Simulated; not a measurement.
# Run report: Ga₄SbAs₃, single-point calculation

System: Ga₄SbAs₃ (8 atoms in the cell).
Method: DFT, PBE with spin-orbit coupling, plane waves, PAW.

The structure was built on a prototype by a generator; it need not be a known phase. The geometry comes from this level: r2SCAN.

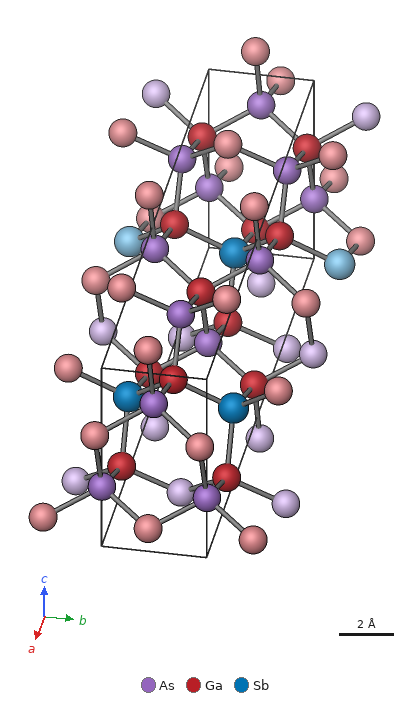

Figure 1. The input geometry (ball-and-stick view of the cell 2 times as large as that of the calculation, set on its symmetry axes, seen at an oblique angle; neighbours outside the cell are drawn fainter). An atom can appear more than once, as a periodic image.

## The input
```yaml
crystal:
  lattice:
    - [7.5953355596, -2.04097145, 0.0357738862]
    - [7.5953355596, 2.04097145, 0.0357738862]
    - [-3.3048896347, 0.0, 6.2380523106]
  atoms:
    - { symbol: As, position: [1.0039261151, 1.0039261151, 0.6713300288] }
    - { symbol: As, position: [0.7499986011, 0.7499986011, 0.0851842566] }
    - { symbol: Ga, position: [0.1874274209, 0.1874274209, 0.8650738821] }
    - { symbol: Ga, position: [0.9366659141, 0.9366659141, 0.2728180103] }
    - { symbol: As, position: [0.4966650865, 0.4966650865, 0.1640095387] }
    - { symbol: Sb, position: [0.250788477, 0.250788477, 0.5811353089] }
    - { symbol: Ga, position: [0.6796510609, 0.6796510609, 0.3340589585] }
    - { symbol: Ga, position: [0.4448773242, 0.4448773242, 0.776390016] }
kpoints:
  mp_grid: { grid: [6, 6, 4] }
  band_path:
    path:
      - [0.0, 0.0, 0.0]
      - [-0.2730036538, 0.2730036538, 0.0]
      - [0.2730036538, 0.7269963462, 0.0]
      - [0.5, 0.5, 0.0]
      - [0.5, 0.5, -0.5]
      - [0.2500361977, 0.7499638023, -0.5]
      - [-0.2500361977, 0.2500361977, -0.5]
      - [0.0, 0.0, -0.5]
      - [0.0, 0.5, -0.5]
      - [0.05, 0.05, 0.0]
    npoints: 1
hamiltonian:
  xc: pbe
scf:
  occupations: { method: fermi_dirac, width: 0.02 }
  n_extra_bands: 12
magnetization:
  noncollinear: true
  spin_orbit: true
output:
  forces: true
  stress: true
  eigenvalues: true
```

## Log
```
scf.n_extra_bands = 12 over 112 filled bands (N_el = 112.0): the run solves 124 bands
Engine: dft, x86_64-unknown-linux-gnu
Pseudopotentials: kind: paw_fr
Pseudopotential: As, paw_fr, valence charge 15, recommended cutoff 420 eV (normal), As.paw#standard-fr
Pseudopotential: Ga, paw_fr, valence charge 13, recommended cutoff 420 eV (normal), Ga.paw#standard-fr
Pseudopotential: Sb, paw_fr, valence charge 15, recommended cutoff 420 eV (normal), Sb.paw#standard-fr
Functional definition: PBE
  parameter kappa = 0.804
  parameter beta = 0.06672455060314922
  exchange = pbe_x(kappa = kappa, mu = beta*pi^2/3)
  correlation = pbe_c(beta = beta)
non-collinear run that drives no moment, with spin-orbit: no starting moment large enough to seed its density (crystal.atoms[].spin), no starting occupations that ask for one, no magnetisation constraint and no magnetic field, so the semilocal B_xc is pinned to zero
Crystal: 8 atoms, lattice volume = 193.885 Å³
Basis set: ecut = 420 eV, 3775 PW (Γ), exchange–correlation on 108×108×96 points (8 copies of the dense FFT grid, shifted against one another)
Bands: 124, of which v1, the nominal top of the filled ones, is band 112 counted from 1 (111 counted from 0)
Symmetry: 2 space group operations + 2 with time reversal
Magnetic group: BNS 8.33 (UNI 40), of the structure as read, at distance tolerance 5.8e-5 Å
k-points: 47 of 144 (time reversal used)
Projection manifold: j_resolved (fully-relativistic pseudo-atomic orbitals)
Non-local potential: As, projectors of the file, l = 0: 2, l = 1: 4, l = 2: 6, l = 3: 2
Non-local potential: Ga, projectors of the file, l = 0: 2, l = 1: 4, l = 2: 6, l = 3: 2
Non-local potential: Sb, projectors of the file, l = 0: 2, l = 1: 4, l = 2: 4, l = 3: 4
PAW form: soft (Blöchl's): semilocal exchange-correlation on the pseudo side does not see the compensation charge
PAW one-centre angular grid: As, 590 points (default); XC on 64 Gauss nodes
PAW one-centre angular grid: Ga, 590 points (default); XC on 64 Gauss nodes
PAW one-centre angular grid: Sb, 590 points (default); XC on 96 Gauss nodes
Initial density: superposition of atomic densities (chi_scale 0.1, normalization cell, long waves kept (reshape's long-wave potential 0.03 eV rms))
Initial wavefunctions: pseudopotential atomic-orbital guess
Functional: x = pbe(κ = 0.804, μ = 0.2195149727645171), c = pbe(β = 0.06672455060314922)
SCF iter   1: F=—  HF=-36190.483209 eV  |F-HF|=—  |Δ(HF+E_count)|=         —  Δρ=3.56e-2  dr2=1.77e0  dr2_m=0.00e0 (ungated)  ethr=3.10e-3  |M|=0.00e0 ∫|m|=0.00e0 μB  |m|>n=0.0e0 m-floor=0.0e0 τ_xc=0.0e0  β_m=0.30  ⟨swp⟩=6.3  Hψ=26488  notcnv=0  defer=1
preconditioner: auto → Resta (q_TF=auto, 2.490 Å⁻¹)  ε∞=3.8  [insulator: Δε(μ)=0.113 eV  Ē_g=13.422 eV  σ=0.020 eV  W_gap=0.88  n_scr=46 (ndim 8)  ℏωp=22.6 eV  f_vac=0.016  D(μ)=0.11/eV (n_scr^D=0)  ε∞_Penn≈3.8]
spin=Noncollinear: Resta preconditioning applied to the charge; magnetization (m_x, m_y, m_z) channels mix plain (no charge-response kernel on spin).
SCF iter   2: F=—  HF=-36190.333081 eV  |F-HF|=—  |Δ(HF+E_count)|=   1.50e-1  Δρ=2.61e-2  dr2=1.02e0  dr2_m=0.00e0 (ungated)  ethr=1.58e-3  |M|=0.00e0 ∫|m|=0.00e0 μB  |m|>n=0.0e0 m-floor=0.0e0 τ_xc=0.0e0  β_m=0.65  ⟨swp⟩=1.7  Hψ=7196  notcnv=0  defer=188
SCF iter   3: F=—  HF=-36190.168965 eV  |F-HF|=—  |Δ(HF+E_count)|=   1.64e-1  Δρ=3.78e-3  dr2=3.42e-2  dr2_m=0.00e0 (ungated)  ethr=9.11e-4  |M|=0.00e0 ∫|m|=0.00e0 μB  |m|>n=0.0e0 m-floor=0.0e0 τ_xc=0.0e0  β_m=0.57  ⟨swp⟩=2.6  Hψ=7793  notcnv=0  defer=236
SCF iter   4: F=—  HF=-36190.152715 eV  |F-HF|=—  |Δ(HF+E_count)|=   1.62e-2  Δρ=2.03e-3  dr2=9.34e-3  dr2_m=0.00e0 (ungated)  ethr=3.05e-5  |M|=0.00e0 ∫|m|=0.00e0 μB  |m|>n=0.0e0 m-floor=0.0e0 τ_xc=0.0e0  β_m=0.78  ⟨swp⟩=2.3  Hψ=9857  notcnv=0  defer=236
SCF iter   5: F=—  HF=-36190.159996 eV  |F-HF|=—  |Δ(HF+E_count)|=   7.28e-3  Δρ=5.61e-4  dr2=1.00e-3  dr2_m=0.00e0 (ungated)  ethr=8.34e-6  |M|=0.00e0 ∫|m|=0.00e0 μB  |m|>n=0.0e0 m-floor=0.0e0 τ_xc=0.0e0  β_m=0.81  ⟨swp⟩=2.0  Hψ=7424  notcnv=0  defer=236
SCF iter   6: F=—  HF=-36190.160768 eV  |F-HF|=—  |Δ(HF+E_count)|=   7.72e-4  Δρ=2.10e-4  dr2=1.07e-4  dr2_m=0.00e0 (ungated)  ethr=8.97e-7  |M|=0.00e0 ∫|m|=0.00e0 μB  |m|>n=0.0e0 m-floor=0.0e0 τ_xc=0.0e0  β_m=0.75  ⟨swp⟩=2.0  Hψ=11157  notcnv=0  defer=236
SCF iter   7: F=—  HF=-36190.160681 eV  |F-HF|=—  |Δ(HF+E_count)|=   8.75e-5  Δρ=8.21e-5  dr2=1.34e-5  dr2_m=0.00e0 (ungated)  ethr=9.55e-8  |M|=0.00e0 ∫|m|=0.00e0 μB  |m|>n=0.0e0 m-floor=0.0e0 τ_xc=0.0e0  β_m=0.87  ⟨swp⟩=2.0  Hψ=10856  notcnv=0  defer=236
SCF iter   8: F=—  HF=-36190.161274 eV  |F-HF|=—  |Δ(HF+E_count)|=   5.93e-4  Δρ=3.33e-5  dr2=1.99e-6  dr2_m=0.00e0 (ungated)  ethr=1.20e-8  |M|=0.00e0 ∫|m|=0.00e0 μB  |m|>n=0.0e0 m-floor=0.0e0 τ_xc=0.0e0  β_m=0.78  ⟨swp⟩=2.2  Hψ=9777  notcnv=0  defer=236
SCF iter   9: F=—  HF=-36190.161276 eV  |F-HF|=—  |Δ(HF+E_count)|=   2.21e-6  Δρ=1.41e-5  dr2=3.81e-7  dr2_m=0.00e0 (ungated)  ethr=1.77e-9  |M|=0.00e0 ∫|m|=0.00e0 μB  |m|>n=0.0e0 m-floor=0.0e0 τ_xc=0.0e0  β_m=0.76  ⟨swp⟩=2.0  Hψ=8980  notcnv=0  defer=236
SCF iter  10: F=-36190.161277 eV  HF=-36190.161276 eV  |F-HF|=1.06e-7  |Δ(HF+E_count)|=   6.44e-7  Δρ=4.79e-6  dr2=5.69e-8  dr2_m=0.00e0 (ungated)  ethr=8.93e-11  |M|=0.00e0 ∫|m|=0.00e0 μB  |m|>n=0.0e0 m-floor=0.0e0 τ_xc=0.0e0  ⟨swp⟩=10.0  Hψ=28059  notcnv=0
SCF 1 converged in 10 iterations: F = -36190.161277 eV  dr2 = 5.69e-8
  greatest PAW one-centre occupation: 0.999 electrons in one spin orbital (limit 2), on the As atom at site 4 (counted from 0), in its partial waves of l = 2
```

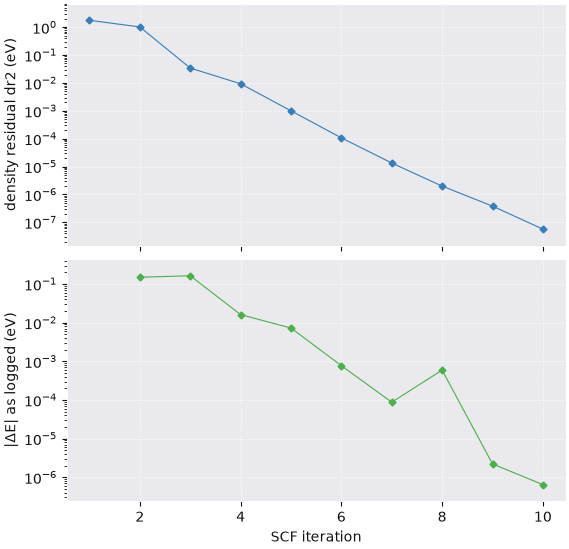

Figure 2. Convergence of the self-consistent field: density residual dr2 and size of the energy change against the SCF iteration. The residual falls at every step.

```
NSCF: frozen V_eff on 10 k-points
SCF converged after 10 iterations
Magnetization: |M| = 0.0000 μB,  M = (+0.0000, +0.0000, +0.0000) μB
Absolute magnetization: 0.0000 μB (∫|m|)
  site 0: m = (+0.0000, +0.0000, +0.0000) μB, |m| = 0.0000 μB  (R = 1.02 Å)
  site 1: m = (+0.0000, +0.0000, +0.0000) μB, |m| = 0.0000 μB  (R = 1.01 Å)
  site 2: m = (+0.0000, +0.0000, +0.0000) μB, |m| = 0.0000 μB  (R = 1.02 Å)
  site 3: m = (+0.0000, +0.0000, +0.0000) μB, |m| = 0.0000 μB  (R = 1.03 Å)
  site 4: m = (+0.0000, +0.0000, +0.0000) μB, |m| = 0.0000 μB  (R = 1.02 Å)
  site 5: m = (+0.0000, +0.0000, +0.0000) μB, |m| = 0.0000 μB  (R = 1.06 Å)
  site 6: m = (+0.0000, +0.0000, +0.0000) μB, |m| = 0.0000 μB  (R = 1.01 Å)
  site 7: m = (+0.0000, +0.0000, +0.0000) μB, |m| = 0.0000 μB  (R = 1.02 Å)
Free energy (F): -36190.161277 eV
Harris-Foulkes:  -36190.161276 eV  (|F-HF|=1.06e-7)
Internal energy: -36190.161085 eV  (E = F + TS)
E sigma→0 (E₀):  -36190.161181 eV
Entropy (-TS):   -0.000192 eV (-0.024 meV/atom)
Fermi energy:    8.290539 eV
--- Per-component energies (eV) ---
  E_band       = -1207.974466
  E_kinetic    = 980.989248
  E_local      = -15790.427760  (includes V_loc(G=0)·N_el)
  E_nonlocal   = 52.135557
  E_hartree    = 7781.770277
  E_xc         = -652.476878
  E_vxc        = -565.972398  (∫ρ·V_xc dr)
  E_paw        = -18043.095719  (= ΣΔE_a)
  E_vpaw       = -1448.241358  (= ΣTr[D̂ρ^β])
  E_aug_tail   = -0.000460  (compensation charges beyond the density's cutoff)
  E_ewald      = -10519.055349
  E_smearing   = -0.000192  (= −TS)
  E_closure    = -0.000000  (closes the sum)
  Σ components = -36190.161277   (vs F -36190.161277, Δ=0.00e0)
--- Forces (eV/Å), atoms counted from 1 ---
  atom   1  As    -0.00780208     0.00000000    -0.02614136
  atom   2  As     0.04023011     0.00000000     0.00148465
  atom   3  Ga    -0.01033952    -0.00000000     0.01135806
  atom   4  Ga     0.00031978     0.00000000     0.01286253
  atom   5  As    -0.03589790    -0.00000000     0.00028274
  atom   6  Sb     0.01927237     0.00000000     0.03199518
  atom   7  Ga    -0.02738002    -0.00000000    -0.03571741
  atom   8  Ga     0.02160723     0.00000000     0.00387488
  max |Σ_I F_I| component: 9.96e-6 eV/Å
--- Stress (GPa, compression-positive) ---
        2.482204       0.000000      -0.012689
        0.000000       2.525113      -0.000000
       -0.012689      -0.000000       2.502824
  P = ⅓ Tr σ = 2.5034 GPa (25.034 kbar)
--- Band table (eV; the first three rows and the last of 47) ---
  k-point 0: bands = ["-27.7655", "-27.7655", "-27.7599", "-27.7599", "-27.7553", "-27.7553", "-27.7507", "-27.7507", "-27.7222", "-27.7222", "-27.7128", "-27.7128", "-27.0400", "-27.0400", "-27.0362", "-27.0362", "-27.0307", "-27.0307", "-27.0303", "-27.0303", "-27.0256", "-27.0256", "-27.0219", "-27.0219", "-26.9976", "-26.9976", "-26.9901", "-26.9901", "-26.9838", "-26.9838", "-21.0936", "-21.0936", "-21.0847", "-21.0847", "-19.8641", "-19.8641", "-19.8494", "-19.8494", "-19.8430", "-19.8430", "-7.2632", "-7.2632", "-7.2494", "-7.2494", "-7.1705", "-7.1705", "-7.1568", "-7.1568", "-7.1245", "-7.1245", "-7.1096", "-7.1096", "-7.0381", "-7.0381", "-7.0262", "-7.0262", "-6.8230", "-6.8230", "-6.7873", "-6.7873", "-6.7748", "-6.7748", "-6.7300", "-6.7300", "-6.6975", "-6.6975", "-6.6856", "-6.6856", "-6.6749", "-6.6749", "-6.6462", "-6.6462", "-6.6342", "-6.6342", "-6.5985", "-6.5985", "-6.5589", "-6.5589", "-6.5484", "-6.5484", "-4.4803", "-4.4803", "-2.9562", "-2.9562", "-2.7337", "-2.7337", "-1.6800", "-1.6800", "1.3017", "1.3017", "1.4216", "1.4216", "1.4673", "1.4673", "5.7002", "5.7002", "5.7920", "5.7920", "5.8890", "5.8890", "6.0363", "6.0363", "6.6764", "6.6764", "6.9167", "6.9167", "7.7013", "7.7013", "8.0021", "8.0021", "8.1421", "8.1421", "8.3360", "8.3360", "8.6376", "8.6376", "9.1127", "9.1127", "9.5578", "9.5578", "10.7211", "10.7211", "10.8739", "10.8739"]
  k-point 1: bands = ["-27.7655", "-27.7655", "-27.7599", "-27.7599", "-27.7553", "-27.7553", "-27.7507", "-27.7507", "-27.7222", "-27.7222", "-27.7128", "-27.7128", "-27.0400", "-27.0400", "-27.0362", "-27.0362", "-27.0307", "-27.0307", "-27.0303", "-27.0303", "-27.0256", "-27.0256", "-27.0219", "-27.0219", "-26.9976", "-26.9976", "-26.9901", "-26.9901", "-26.9838", "-26.9838", "-21.0936", "-21.0936", "-21.0847", "-21.0847", "-19.8641", "-19.8641", "-19.8494", "-19.8494", "-19.8430", "-19.8430", "-7.2642", "-7.2632", "-7.2494", "-7.2490", "-7.1710", "-7.1687", "-7.1566", "-7.1564", "-7.1252", "-7.1231", "-7.1097", "-7.1095", "-7.0376", "-7.0367", "-7.0264", "-7.0260", "-6.8260", "-6.8252", "-6.7873", "-6.7851", "-6.7753", "-6.7737", "-6.7329", "-6.7298", "-6.6994", "-6.6965", "-6.6865", "-6.6854", "-6.6757", "-6.6752", "-6.6453", "-6.6451", "-6.6347", "-6.6335", "-6.5988", "-6.5984", "-6.5591", "-6.5591", "-6.5493", "-6.5486", "-4.2992", "-4.2991", "-3.1216", "-3.1201", "-2.8929", "-2.8928", "-1.8985", "-1.8979", "1.5746", "1.5859", "1.6997", "1.7028", "2.2776", "2.2799", "4.9786", "5.0461", "5.5106", "5.5479", "5.7676", "5.7718", "6.1248", "6.1306", "6.1963", "6.2041", "6.2752", "6.3090", "6.6735", "6.6807", "7.5091", "7.5205", "7.9633", "7.9634", "8.9373", "8.9449", "9.2589", "9.2735", "9.5840", "9.5940", "10.3381", "10.3515", "10.9573", "10.9605", "11.3136", "11.3317"]
  k-point 2: bands = ["-27.7655", "-27.7655", "-27.7599", "-27.7599", "-27.7553", "-27.7553", "-27.7507", "-27.7507", "-27.7222", "-27.7222", "-27.7128", "-27.7128", "-27.0400", "-27.0400", "-27.0362", "-27.0362", "-27.0307", "-27.0307", "-27.0304", "-27.0304", "-27.0256", "-27.0256", "-27.0219", "-27.0219", "-26.9976", "-26.9976", "-26.9901", "-26.9901", "-26.9838", "-26.9838", "-21.0936", "-21.0936", "-21.0847", "-21.0847", "-19.8641", "-19.8641", "-19.8494", "-19.8494", "-19.8430", "-19.8430", "-7.2642", "-7.2642", "-7.2491", "-7.2491", "-7.1692", "-7.1692", "-7.1562", "-7.1562", "-7.1239", "-7.1239", "-7.1096", "-7.1096", "-7.0361", "-7.0361", "-7.0261", "-7.0261", "-6.8282", "-6.8282", "-6.7853", "-6.7853", "-6.7742", "-6.7742", "-6.7328", "-6.7328", "-6.6983", "-6.6983", "-6.6865", "-6.6865", "-6.6760", "-6.6760", "-6.6443", "-6.6443", "-6.6341", "-6.6341", "-6.5987", "-6.5987", "-6.5594", "-6.5594", "-6.5496", "-6.5496", "-3.9194", "-3.9194", "-3.6112", "-3.6112", "-2.9231", "-2.9231", "-2.0562", "-2.0562", "1.9634", "1.9634", "2.0458", "2.0458", "3.8327", "3.8327", "4.0996", "4.0996", "4.5883", "4.5883", "4.7140", "4.7140", "5.8876", "5.8876", "6.1483", "6.1483", "6.5518", "6.5518", "6.8288", "6.8288", "7.0462", "7.0462", "7.5306", "7.5306", "9.1704", "9.1704", "9.2520", "9.2520", "10.1298", "10.1298", "10.7800", "10.7800", "11.2362", "11.2362", "11.6121", "11.6121"]
  k-point 46: bands = ["-27.7655", "-27.7655", "-27.7599", "-27.7599", "-27.7553", "-27.7553", "-27.7507", "-27.7507", "-27.7222", "-27.7222", "-27.7128", "-27.7128", "-27.0400", "-27.0400", "-27.0362", "-27.0362", "-27.0307", "-27.0307", "-27.0304", "-27.0304", "-27.0256", "-27.0256", "-27.0219", "-27.0219", "-26.9976", "-26.9976", "-26.9901", "-26.9901", "-26.9838", "-26.9838", "-21.0936", "-21.0936", "-21.0847", "-21.0847", "-19.8641", "-19.8641", "-19.8494", "-19.8494", "-19.8430", "-19.8430", "-7.2640", "-7.2640", "-7.2491", "-7.2491", "-7.1701", "-7.1701", "-7.1556", "-7.1556", "-7.1239", "-7.1239", "-7.1095", "-7.1095", "-7.0356", "-7.0356", "-7.0260", "-7.0260", "-6.8286", "-6.8286", "-6.7847", "-6.7847", "-6.7745", "-6.7745", "-6.7350", "-6.7350", "-6.6931", "-6.6931", "-6.6889", "-6.6889", "-6.6765", "-6.6765", "-6.6445", "-6.6445", "-6.6341", "-6.6341", "-6.5986", "-6.5986", "-6.5601", "-6.5601", "-6.5490", "-6.5490", "-3.8996", "-3.8996", "-3.6360", "-3.6360", "-2.9262", "-2.9262", "-2.0475", "-2.0475", "1.9253", "1.9253", "2.1148", "2.1148", "3.8523", "3.8523", "4.0167", "4.0167", "4.5281", "4.5281", "4.7567", "4.7567", "5.8766", "5.8766", "6.1574", "6.1574", "6.6170", "6.6170", "6.8673", "6.8673", "6.9836", "6.9836", "7.5331", "7.5331", "9.1318", "9.1318", "9.7134", "9.7134", "10.0591", "10.0591", "10.2417", "10.2417", "11.2782", "11.2782", "11.5810", "11.5810"]
```

## Results in brief

- outcome: converged
- space group (tolerance 0.01 Å): Cm (8)
- electrons treated: 112
- free energy: −36190.1613 eV
- Fermi energy: 8.291 eV
- band gap: 0.05 eV
- net moment of the cell: 0.00 μB
- integrated absolute moment: 0.00 μB
- pressure: 2.50 GPa
- largest force (length of the vector): 0.045 eV/Å
- hardware: 1 × NVIDIA H100 80GB HBM3, 2 threads of AMD EPYC (Zen 3), 1656 GiB of memory available, shared host
- wall time: 20 s (CPU time 19 s)
- peak memory: 1.5 GiB
